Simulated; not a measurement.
**Run report: AlH₃SCl₂O, nudged elastic band**

AlH₃SCl₂O, computed with RKS PBE-D4/6-31G*.

It belongs to a series of runs on one base structure; here: band between the two ends. Figures and captions count atoms from 1; the log counts them from 0 in places.

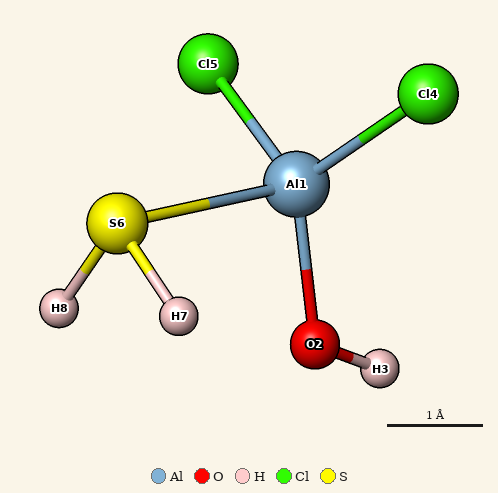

The structure as given in the input (ball-and-stick view, seen at a tilt; atoms are numbered from 1 in the order of the input). Sticks mark near contacts. Bond lengths as drawn: Al–Cl 2.13 Å, Al–O 1.74 Å, Al–S 2.48 Å, H–O 0.97 Å and H–S 1.36 Å.

## Input file
```yaml
crystal:
  periodic: [false, false, false]
  atoms:
    - { symbol: Al, position_ang: [-0.007048, 0.144607, 0.246555] }
    - { symbol: O, position_ang: [-0.103629, -0.35514, 1.905653] }
    - { symbol: H, position_ang: [-0.400551, -1.26356, 2.093755] }
    - { symbol: Cl, position_ang: [1.653722, -0.485251, -0.93391] }
    - { symbol: Cl, position_ang: [-1.80854, 0.537914, -0.823665] }
    - { symbol: S, position_ang: [0.705098, 2.443694, 0.8392] }
    - { symbol: H, position_ang: [1.682193, 2.033206, 1.692409] }
    - { symbol: H, position_ang: [-0.206245, 2.57553, 1.841002] }
basis:
  gaussian: { orbitals: "6-31G*" }
hamiltonian:
  xc: pbe
  dispersion: d4
neb:
  order_check: false
  images: 7
  f_tol: 0.05
  max_iterations: 60
  final_atoms:
    - { symbol: Al, position_ang: [0.21913667, 0.62446469, 0.12964998] }
    - { symbol: O, position_ang: [-0.18117916, -0.14015504, 1.93807114] }
    - { symbol: H, position_ang: [-1.10093912, -0.49073157, 1.96042563] }
    - { symbol: Cl, position_ang: [1.83823635, -0.53910236, -0.59465894] }
    - { symbol: Cl, position_ang: [-1.71869701, 0.28733137, -0.71049039] }
    - { symbol: S, position_ang: [0.62966849, 2.71057268, 0.78710888] }
    - { symbol: H, position_ang: [1.97987553, 2.53887492, 0.80760941] }
    - { symbol: H, position_ang: [-0.15110175, 0.63974532, 2.5432833] }
  initial_path:
    images:
      - { positions_ang: [[-0.007048, 0.144607, 0.246555], [-0.103629, -0.35514, 1.905653], [-0.400551, -1.26356, 2.093755], [1.653722, -0.485251, -0.93391], [-1.80854, 0.537914, -0.823665], [0.705098, 2.443694, 0.8392], [1.682193, 2.033206, 1.692409], [-0.206245, 2.57553, 1.841002]] }
      - { positions_ang: [[-0.01818311, 0.12102153, 0.17830857], [-0.07762378, -0.27908484, 1.95437212], [-0.52843484, -1.02490025, 2.1823506], [1.70278248, -0.35874663, -0.9981573], [-1.85829539, 0.44986018, -0.88994368], [0.6831582, 2.42053796, 0.84815746], [1.68292349, 2.0774311, 1.71166974], [-0.07132706, 2.22488095, 1.8742415]] }
      - { positions_ang: [[-0.02931822, 0.09743606, 0.11006214], [-0.05161855, -0.20302969, 2.00309124], [-0.65631867, -0.7862405, 2.27094619], [1.75184296, -0.23224226, -1.06240461], [-1.90805077, 0.36180636, -0.95622237], [0.66121841, 2.39738192, 0.85711491], [1.68365397, 2.1216562, 1.73093049], [0.06359088, 1.8742319, 1.90748099]] }
      - { positions_ang: [[-0.04045334, 0.0738506, 0.04181571], [-0.02561333, -0.12697453, 2.05181037], [-0.78420251, -0.54758074, 2.35954179], [1.80090344, -0.10573789, -1.12665191], [-1.95780616, 0.27375254, -1.02250105], [0.63927861, 2.37422588, 0.86607237], [1.68438446, 2.1658813, 1.75019123], [0.19850882, 1.52358285, 1.94072049]] }
      - { positions_ang: [[-0.05158845, 0.05026513, -0.02643072], [0.00039189, -0.05091938, 2.10052949], [-0.91208635, -0.30892099, 2.44813739], [1.84996392, 0.02076648, -1.19089921], [-2.00756155, 0.18569872, -1.08877973], [0.61733881, 2.35106984, 0.87502983], [1.68511495, 2.2101064, 1.76945197], [0.33342677, 1.1729338, 1.97395999]] }
      - { positions_ang: [[0.01609283, 0.19381502, 0.01258945], [-0.04500087, -0.07322829, 2.0599149], [-0.95929954, -0.35437364, 2.32620945], [1.84703203, -0.11920073, -1.04183914], [-1.93534541, 0.21110688, -0.9942074], [0.62042123, 2.44094555, 0.85304959], [1.75880509, 2.29229853, 1.52899133], [0.21229464, 1.03963668, 2.11629082]] }
      - { positions_ang: [[0.08377411, 0.33736491, 0.05160963], [-0.09039363, -0.09553721, 2.01930031], [-1.00651273, -0.39982628, 2.20428151], [1.84410013, -0.25916794, -0.89277908], [-1.86312928, 0.23651505, -0.89963506], [0.62350365, 2.53082126, 0.83106935], [1.83249524, 2.37449066, 1.28853069], [0.09116251, 0.90633956, 2.25862165]] }
      - { positions_ang: [[0.15145539, 0.4809148, 0.0906298], [-0.1357864, -0.11784612, 1.97868572], [-1.05372593, -0.44527892, 2.08235357], [1.84116824, -0.39913515, -0.74371901], [-1.79091314, 0.26192321, -0.80506273], [0.62658607, 2.62069697, 0.80908911], [1.90618539, 2.45668279, 1.04807005], [-0.02996962, 0.77304244, 2.40095247]] }
      - { positions_ang: [[0.21913667, 0.62446469, 0.12964998], [-0.18117916, -0.14015504, 1.93807114], [-1.10093912, -0.49073157, 1.96042563], [1.83823635, -0.53910236, -0.59465894], [-1.71869701, 0.28733137, -0.71049039], [0.62966849, 2.71057268, 0.78710888], [1.97987553, 2.53887492, 0.80760941], [-0.15110175, 0.63974532, 2.5432833]] }
```

Launched with:
```bash
dft run input.yaml --threads 2 --pin off --max-ram 3072MiB --backend cpu --events-out ev --progress --plain --runs-dir out
```

## What the program printed
```
Engine: dft, aarch64-unknown-linux-gnu
Functional definition: PBE
  parameter kappa = 0.804
  parameter beta = 0.06672455060314922
  exchange = pbe_x(kappa = kappa, mu = beta*pi^2/3)
  correlation = pbe_c(beta = beta)
1143 factors; their error is unknown
mean field evaluation 1: about -44549.2704 eV, gradient 6.1e1 eV
mean field evaluation 2: about -44450.1321 eV, gradient 1.7e2 eV
mean field evaluation 4: about -44555.7790 eV, gradient 1.3e1 eV
mean field evaluation 8: about -44556.2426 eV, gradient 5.2e-2 eV
mean field evaluation 16: about -44556.2010 eV, gradient 8.9e-5 eV
mean field -44556.20095408 eV, -1637.4101837846 hartree, gradient 1.1e-5 eV, S^2 0.000000; 0 other end points of the search recorded, 0 dependent functions left out
the calculation of the forces begins
reference -44556.20099896 eV, -1637.4101854339 hartree; 37, 37 occupied and 60, 60 virtual orbitals, 1143 factors
1143 factors; their error is unknown
mean field evaluation 32: about -44556.4985 eV, gradient 5.5e-4 eV
mean field -44556.49847837 eV, -1637.4211176008 hartree, gradient 8.5e-5 eV, S^2 0.000000; 0 other end points of the search recorded, 0 dependent functions left out
[... from here on the field's lines of each further geometry are left out, up to the last ...]
NEB iter   1: max|band force component| = 4.575e0 eV/Å  barrier→ = 1.9749 eV  barrier← = 2.2698 eV  Δτ_max = 0.2000 Å  (239 SCF iters)
NEB iter   2: max|band force component| = 1.769e0 eV/Å  barrier→ = 0.7498 eV  barrier← = 1.0447 eV  Δτ_max = 0.2000 Å  (215 SCF iters)
NEB iter   3: max|band force component| = 8.010e-1 eV/Å  barrier→ = 0.3032 eV  barrier← = 0.5981 eV  Δτ_max = 0.1958 Å  (189 SCF iters)
NEB iter   4: max|band force component| = 5.443e-1 eV/Å  barrier→ = 0.2778 eV  barrier← = 0.5727 eV  Δτ_max = 0.1956 Å  (186 SCF iters)
NEB iter   5: max|band force component| = 6.724e-1 eV/Å  barrier→ = 0.2814 eV  barrier← = 0.5763 eV  Δτ_max = 0.0749 Å  (199 SCF iters)
NEB iter   6: max|band force component| = 5.146e-1 eV/Å  barrier→ = 0.2231 eV  barrier← = 0.5181 eV  CI = image 4  Δτ_max = 0.1006 Å  (187 SCF iters)
NEB iter   7: max|band force component| = 4.018e-1 eV/Å  barrier→ = 0.2323 eV  barrier← = 0.5272 eV  CI = image 4  Δτ_max = 0.1887 Å  (188 SCF iters)
NEB iter   8: max|band force component| = 1.281e-1 eV/Å  barrier→ = 0.2244 eV  barrier← = 0.5193 eV  CI = image 4  Δτ_max = 0.0493 Å  (185 SCF iters)
NEB iter   9: max|band force component| = 1.003e-1 eV/Å  barrier→ = 0.2183 eV  barrier← = 0.5133 eV  CI = image 4  Δτ_max = 0.1999 Å  (184 SCF iters)
NEB iter  10: max|band force component| = 2.349e-1 eV/Å  barrier→ = 0.2158 eV  barrier← = 0.5107 eV  CI = image 4  Δτ_max = 0.0870 Å  (182 SCF iters)
NEB iter  11: max|band force component| = 5.767e-2 eV/Å  barrier→ = 0.2148 eV  barrier← = 0.5097 eV  CI = image 4  Δτ_max = 0.0410 Å  (185 SCF iters)
NEB iter  12: max|band force component| = 6.417e-2 eV/Å  barrier→ = 0.2141 eV  barrier← = 0.5090 eV  CI = image 4  Δτ_max = 0.0205 Å  (186 SCF iters)
the calculation of the forces begins
reference -44556.48346849 eV, -1637.4205659976 hartree; 37, 37 occupied and 60, 60 virtual orbitals, 1143 factors
1143 factors; their error is unknown
mean field -44555.98601236 eV, -1637.4022848221 hartree, gradient 1.4e-5 eV, S^2 0.000000; 1 other end points of the search recorded, 0 dependent functions left out
the calculation of the forces begins
reference -44555.98605527 eV, -1637.4022863989 hartree; 37, 37 occupied and 60, 60 virtual orbitals, 1143 factors
NEB iter  13: max|band force component| = 2.940e-2 eV/Å  barrier→ = 0.2139 eV  barrier← = 0.5089 eV  CI = image 4  Δτ_max = 0.0000 Å  (364 SCF iters)
```

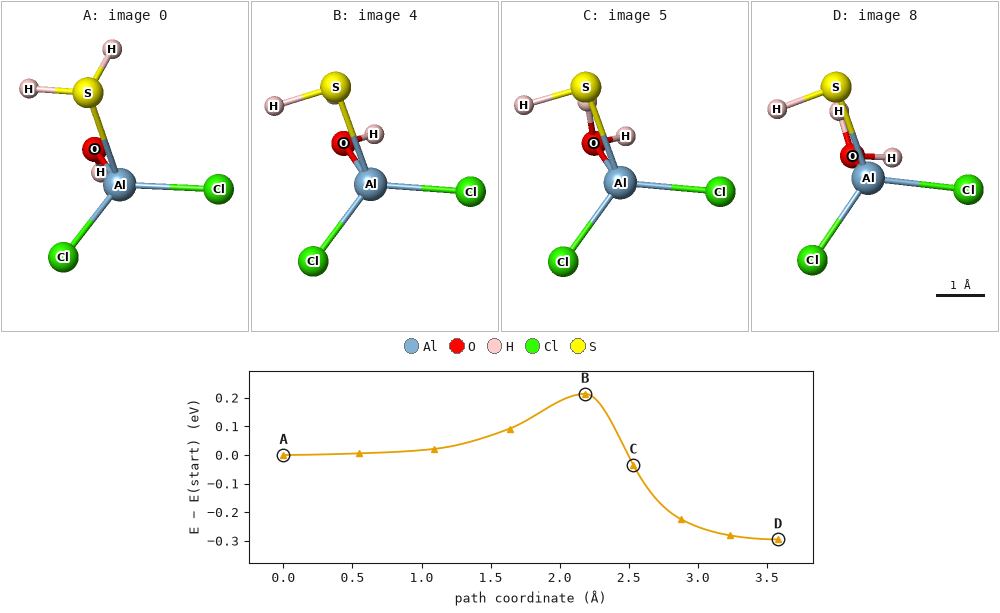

Images of the last band (counted from 0; ball-and-stick, seen at a tilt) above the energy along the path; the line is a cubic interpolation that uses the forces. The highest image is number 4, 0.214 eV above the start and 0.509 eV above the end (the climbing image); the end lies 0.295 eV below the start. The path is 3.58 Å long. The band converged in 13 iterations.

```
Total energy: -44556.23649453 eV, -1637.4114898722 hartree
Atom 0 at     0.069837     0.347529     0.109438 Å, force     0.001024    -0.014121     0.003996 eV/Å
Atom 1 at    -0.021389    -0.173252     1.858116 Å, force     0.005822    -0.008654     0.009399 eV/Å
Atom 2 at    -0.852121    -0.567562     2.194042 Å, force     0.001420     0.004002    -0.017392 eV/Å
Atom 3 at     1.796062    -0.318848    -0.914563 Å, force    -0.004261     0.000484    -0.001314 eV/Å
Atom 4 at    -1.816047     0.321140    -0.858794 Å, force     0.002846     0.002171     0.003228 eV/Å
Atom 5 at     0.439887     2.481224     1.156058 Å, force     0.000267     0.009963     0.004859 eV/Å
Atom 6 at     1.784118     2.310192     1.287424 Å, force    -0.003545    -0.005340    -0.002698 eV/Å
Atom 7 at     0.114652     1.230577     2.029278 Å, force    -0.003573     0.011494    -0.000079 eV/Å
Dipole moment:    -0.013859     0.163929     0.684226 e Å
this run last wrote the band of iteration 13 to [file]
```

## The last band as extended XYZ (Å, eV, eV/Å)
```
8
Properties=species:S:1:pos:R:3:forces:R:3 image=0 energy=-44556.45038
Al   -0.0070    0.1446    0.2466    0.0033   0.0030   0.0040
O    -0.1036   -0.3551    1.9057    0.0011   0.0056  -0.0044
H    -0.4006   -1.2636    2.0938    0.0004  -0.0037   0.0000
Cl    1.6537   -0.4853   -0.9339    0.0000  -0.0012   0.0004
Cl   -1.8085    0.5379   -0.8237   -0.0026   0.0012   0.0001
S     0.7051    2.4437    0.8392   -0.0014  -0.0066   0.0027
H     1.6822    2.0332    1.6924   -0.0019   0.0011   0.0002
H    -0.2062    2.5755    1.8410    0.0011   0.0007  -0.0029
8
Properties=species:S:1:pos:R:3:forces:R:3 image=1 energy=-44556.44464
Al   -0.0223    0.1581    0.2472    0.0027  -0.0035   0.0041
O    -0.1792   -0.3271    1.9075    0.0018   0.0009  -0.0093
H    -0.5477   -1.2104    2.0891    0.0050  -0.0053   0.0025
Cl    1.7147   -0.4162   -0.8518   -0.0035  -0.0011  -0.0001
Cl   -1.7896    0.4487   -0.9064   -0.0022   0.0035   0.0008
S     0.5942    2.4782    0.8811    0.0006  -0.0015  -0.0023
H     1.7954    2.1365    1.4200    0.0005  -0.0045   0.0073
H    -0.0507    2.3632    2.0743   -0.0049   0.0116  -0.0030
8
Properties=species:S:1:pos:R:3:forces:R:3 image=2 energy=-44556.42908
Al   -0.0190    0.1835    0.2298   -0.0022  -0.0169   0.0343
O    -0.2050   -0.2963    1.8939   -0.0089   0.0033  -0.0202
H    -0.7298   -1.0936    2.0867    0.0143  -0.0352  -0.0143
Cl    1.7589   -0.3497   -0.8209   -0.0069  -0.0013   0.0075
Cl   -1.7741    0.3917   -0.9560   -0.0025   0.0087  -0.0086
S     0.5103    2.4955    0.9890    0.0068   0.0002  -0.0070
H     1.8307    2.2617    1.2187    0.0011  -0.0058  -0.0091
H     0.1430    2.0382    2.2198   -0.0018   0.0471   0.0172
8
Properties=species:S:1:pos:R:3:forces:R:3 image=3 energy=-44556.35832
Al    0.0229    0.2254    0.1803   -0.0264  -0.0501   0.0325
O    -0.0976   -0.2712    1.8616   -0.0114  -0.0232  -0.0115
H    -0.8552   -0.8177    2.1358   -0.0049  -0.0943  -0.0246
Cl    1.7815   -0.3081   -0.8847   -0.0067   0.0128   0.0061
Cl   -1.7993    0.3608   -0.9054    0.0044   0.0161  -0.0124
S     0.4796    2.4977    1.0928    0.0137   0.0011  -0.0216
H     1.8175    2.3039    1.2448    0.0116  -0.0006  -0.0084
H     0.1657    1.6401    2.1359    0.0196   0.1382   0.0398
8
Properties=species:S:1:pos:R:3:forces:R:3 image=4 energy=-44556.23645
Al    0.0698    0.3475    0.1094    0.0010  -0.0141   0.0040
O    -0.0214   -0.1733    1.8581    0.0058  -0.0087   0.0094
H    -0.8521   -0.5676    2.1940    0.0014   0.0040  -0.0174
Cl    1.7961   -0.3188   -0.9146   -0.0043   0.0005  -0.0013
Cl   -1.8160    0.3211   -0.8588    0.0028   0.0022   0.0032
S     0.4399    2.4812    1.1561    0.0003   0.0100   0.0049
H     1.7841    2.3102    1.2874   -0.0035  -0.0053  -0.0027
H     0.1147    1.2306    2.0293   -0.0036   0.0115  -0.0001
8
Properties=species:S:1:pos:R:3:forces:R:3 image=5 energy=-44556.48431
Al    0.1085    0.4641    0.0607    0.1209   0.3570  -0.1488
O    -0.0281   -0.0869    1.8991    0.0581   0.1925   0.0753
H    -0.8700   -0.4855    2.2149   -0.0066   0.1527   0.0288
Cl    1.7968   -0.3883   -0.8805   -0.0046  -0.0805   0.0178
Cl   -1.8031    0.2992   -0.8443    0.0173  -0.0500   0.0730
S     0.4735    2.5317    1.0512    0.0418   0.1680  -0.2413
H     1.8022    2.3117    1.2577    0.0023   0.0267  -0.0521
H     0.0351    0.9851    2.1023   -0.2292  -0.7663   0.2472
8
Properties=species:S:1:pos:R:3:forces:R:3 image=6 energy=-44556.67554
Al    0.1550    0.5625    0.0476    0.0322   0.0820  -0.0100
O    -0.0592   -0.0945    1.9147   -0.0112  -0.0139   0.0042
H    -0.9335   -0.4769    2.1510   -0.0325  -0.0268  -0.0590
Cl    1.7957   -0.4668   -0.8067   -0.0061  -0.0235   0.0289
Cl   -1.7770    0.2804   -0.7962    0.0099  -0.0052   0.0478
S     0.5270    2.6194    0.9051    0.0296   0.0713  -0.0884
H     1.8376    2.3593    1.1723    0.0176   0.0430  -0.0571
H    -0.0307    0.8476    2.2731   -0.0395  -0.1269   0.1336
8
Properties=species:S:1:pos:R:3:forces:R:3 image=7 energy=-44556.73101
Al    0.1904    0.6024    0.0817    0.0081   0.0167   0.0060
O    -0.1113   -0.1117    1.9265   -0.0066  -0.0045   0.0037
H    -1.0088   -0.4977    2.0418   -0.0174  -0.0163  -0.0281
Cl    1.8070   -0.5200   -0.7047    0.0007  -0.0031   0.0156
Cl   -1.7527    0.2790   -0.7372    0.0025   0.0027   0.0181
S     0.5804    2.6791    0.8137    0.0104   0.0147  -0.0149
H     1.9075    2.4510    1.0170    0.0146   0.0248  -0.0366
H    -0.0975    0.7490    2.4221   -0.0123  -0.0351   0.0363
8
Properties=species:S:1:pos:R:3:forces:R:3 image=8 energy=-44556.74531
Al    0.2191    0.6245    0.1296    0.0024  -0.0001   0.0048
O    -0.1812   -0.1402    1.9381    0.0044  -0.0010   0.0020
H    -1.1009   -0.4907    1.9604   -0.0008   0.0029  -0.0038
Cl    1.8382   -0.5391   -0.5947   -0.0031   0.0017   0.0020
Cl   -1.7187    0.2873   -0.7105   -0.0020  -0.0014  -0.0002
S     0.6297    2.7106    0.7871    0.0023   0.0012  -0.0011
H     1.9799    2.5389    0.8076   -0.0023  -0.0006  -0.0004
H    -0.1511    0.6397    2.5433   -0.0010  -0.0028  -0.0033
```

## Summary

- outcome: converged
- highest image above the start: 0.214 eV
- highest image above the end: 0.509 eV
- hardware: 2 threads of Arm Neoverse V2, 24 GiB of memory available, shared host
- wall time: 3.1 min (CPU time 6.1 min)
- peak memory: 0.14 GiB

## Notes

Whether the highest image is a saddle point, and of what order, was not checked.
